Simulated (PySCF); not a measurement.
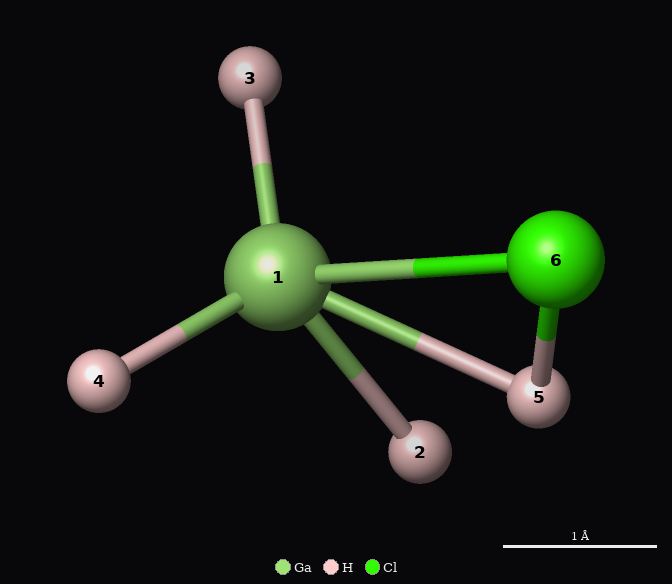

Figure made from data computed with PySCF.

Orthographic view with a scale bar. Geometry: start.

Reconstruct the coordinates (Å) as seen: x to the right, y up, z towards the viewer, origin at the mean of the atomic positions.

```xyz
6
ClGaH4
Ga  -0.52   0.20  -0.08
H    0.42  -0.95  -0.97
H   -0.70   1.51  -0.88
H   -1.70  -0.48   0.66
H    1.19  -0.59   0.01
Cl   1.31   0.31   1.26
```

Run time: a run of the PBE0-D4/def2-SVP calculation behind this (6 atoms in its input) needed 22 s of wall time on 4 threads of AMD EPYC 9B14. The host was shared, so the time is rough.
